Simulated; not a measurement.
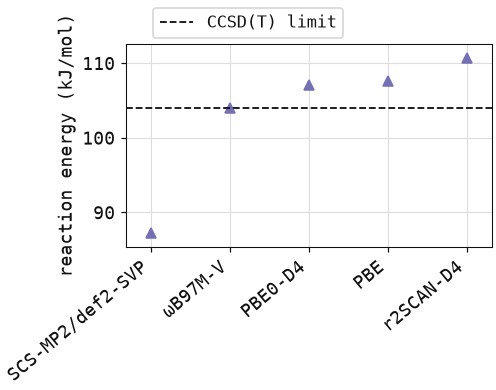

Electronic reaction energy of C₃H₉BSi (BC[SiH]1CC1) + AlBNH₅ (B[NH][AlH2]) → CH₈AlB₂N (BC[N](B)[AlH2]) + C₂H₆Si (C1C[SiH2]1) (SMILES in brackets) at several levels (functionals in def2-TZVPP unless a basis is named), isolated molecules at PBE0-D4 triple-zeta geometries, minima by their frequencies, no zero-point or thermal terms. The line is frozen-core CCSD(T) at the basis limit (MP2 extrapolated from triple and quadruple zeta, plus CCSD(T) less MP2 in a smaller set). No dispersion term is added to PBE. The distance of SCS-MP2/def2-SVP to the limit includes basis error.

Q: Which level comes closest to the line (CCSD(T) limit), and which misses most?

A: Closest ωB97M-V (104.0 kJ/mol), against 103.9 kJ/mol; farthest SCS-MP2/def2-SVP (87.2 kJ/mol).

Q: What do zero-point energy and temperature add?

A: Zero-point change −8.5 kJ/mol; at 298.15 K and 1 bar the CCSD(T) limit plus thermal terms gives an enthalpy of reaction of 95.3 and a free energy of 96.9 kJ/mol (harmonic PBE0-D4 modes, ideal gas).

Caveats: one conformer of each flexible molecule.
